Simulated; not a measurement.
## Atomic calculation for No⁺

- system: the nobelium ion No⁺ in the configuration [Rn] 5f14 7s1.
- method: scalar-relativistic Kohn-Sham, BLYP, spin-unpolarised, spherical densities, finite nucleus (the in-house radial solver)

**The input**
```
Z 102
configuration [Rn] 5f14 7s1
relativity scalar-relativistic
functional b88,lyp
spin unpolarised
nucleus finite rms 5.8989 fm
c 137.035999084
```

Energies in input and log are in hartree, lengths in bohr (the nuclear radius in fm).

**Log**
```
1s      1   2.0000       -5510.79140691
2s      1   2.0000       -1073.88836368
2p      1   6.0000        -854.99727083
3s      1   2.0000        -279.82444081
3p      1   6.0000        -220.44400099
3d      1  10.0000        -176.94404438
4s      1   2.0000         -75.43861800
4p      1   6.0000         -56.13064778
4d      1  10.0000         -39.55348689
4f      1  14.0000         -23.00377072
5s      1   2.0000         -17.59836741
5p      1   6.0000         -11.36478950
5d      1  10.0000          -5.63593865
5f      1  14.0000          -0.46426013
6s      1   2.0000          -2.59237261
6p      1   6.0000          -1.19477489
7s      1   1.0000          -0.36215046
Etot -36542.814776998486
Ekin 45159.11599057736
Encl -94512.35141278485
Eh 13383.186747937118
Exc -572.7661027281217
err 1.122698508217301e-08
it 15
```

**Orbitals**

| orbital | occupation | energy (eV) | ⟨r⟩ (bohr) | outer maximum (bohr) |
| --- | --- | --- | --- | --- |
| 1s | 2 | −149956.3 | 0.01161 | 0.00663 |
| 2s | 2 | −29222.0 | 0.04870 | 0.0408 |
| 2p | 6 | −23265.7 | 0.04691 | 0.0361 |
| 3s | 2 | −7614.4 | 0.1261 | 0.117 |
| 3p | 6 | −5998.6 | 0.1329 | 0.122 |
| 3d | 10 | −4814.9 | 0.1216 | 0.100 |
| 4s | 2 | −2052.8 | 0.2703 | 0.258 |
| 4p | 6 | −1527.4 | 0.2959 | 0.282 |
| 4d | 10 | −1076.3 | 0.3057 | 0.284 |
| 4f | 14 | −625.964 | 0.2945 | 0.242 |
| 5s | 2 | −478.876 | 0.5455 | 0.524 |
| 5p | 6 | −309.252 | 0.6211 | 0.588 |
| 5d | 10 | −153.362 | 0.7160 | 0.654 |
| 6s | 2 | −70.542 | 1.206 | 1.10 |
| 6p | 6 | −32.511 | 1.563 | 1.35 |
| 5f | 14 | −12.633 | 1.056 | 0.785 |
| 7s | 1 | −9.855 | 3.407 | 2.94 |

**Slater integrals of the outer shells (hartree)**

| integral | value |
| --- | --- |
| F0(7s,7s) | 0.2647 |
| F0(7s,5f) | 0.3365 |
| G3(7s,5f) | 0.0173 |
| F0(7s,6p) | 0.3252 |
| G1(7s,6p) | 0.0357 |
| F0(7s,6s) | 0.3334 |
| G0(7s,6s) | 0.0118 |
| F0(5f,5f) | 0.8708 |

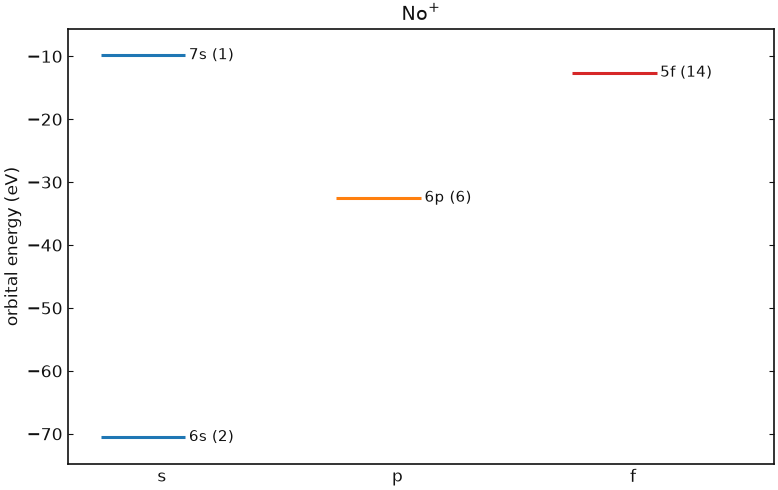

The outer levels are drawn by angular momentum (occupations in brackets). The highest occupied level is 7s at −9.85 eV. The highest 3 occupied levels, from the top down, are 7s (−9.85 eV), 5f (−12.6 eV), 6p (−32.5 eV).

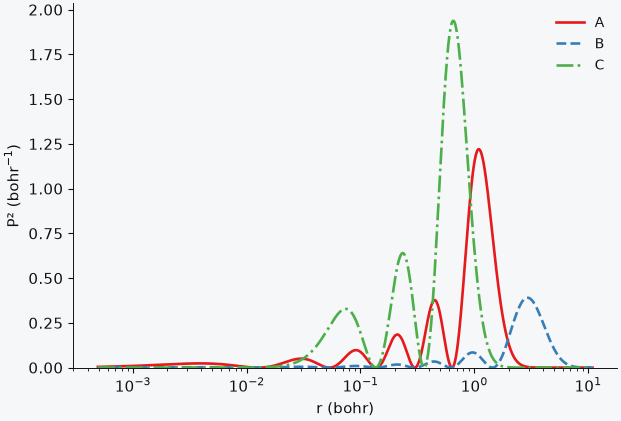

The radial probability densities P² of 6s, 7s and 5d. A is 6s; B is 7s; C is 5d. 5d: outer maximum at 0.654 bohr, ⟨r⟩ = 0.716 bohr, 2 nodes, eigenvalue −153.4 eV; 6s: outer maximum at 1.10 bohr, ⟨r⟩ = 1.21 bohr, 5 nodes, eigenvalue −70.5 eV; 7s: outer maximum at 2.94 bohr, ⟨r⟩ = 3.41 bohr, 6 nodes, eigenvalue −9.85 eV.

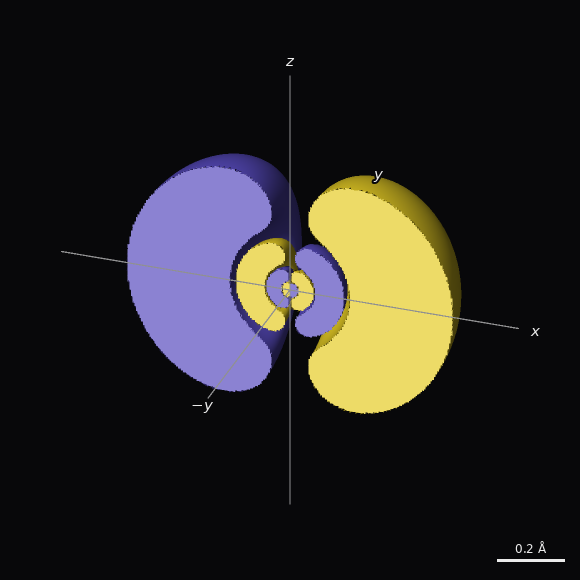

The 5p(x) orbital. The radial function comes from the spherical calculation and is multiplied by a real spherical harmonic; the overall sign is chosen so that the largest lobe of P(r) is positive; at the scalar-relativistic level it is the large component. The surface of constant |ψ| that holds about 90 % of the electron is drawn, yellow where ψ is positive and blue where it is negative, with the half in front of the xz plane cut away and the cut face painted. It has the nodal plane yz and 3 radial nodes, at r = 0.0519, 0.148 and 0.346 bohr. The outermost maximum of P² lies at 0.588 bohr, ⟨r⟩ = 0.621 bohr, 90 % of the charge lies within 0.882 bohr, and the eigenvalue is −309.3 eV, with 6 electrons in the shell.

**Key numbers**

| quantity | value |
| --- | --- |
| outcome | converged |
| total energy | −36542.8148 hartree |
| kinetic energy | 45159.1160 hartree |
| electron–nucleus energy | −94512.3514 hartree |
| Hartree energy | 13383.1867 hartree |
| exchange–correlation energy | −572.766103 hartree |
| radius at density 0.001 e/bohr³ | 4.29 bohr |
| SCF iterations | 15 |
| hardware | 1 CPU thread, shared host |

The run behind this took 0.21 s on one thread (processor not recorded).
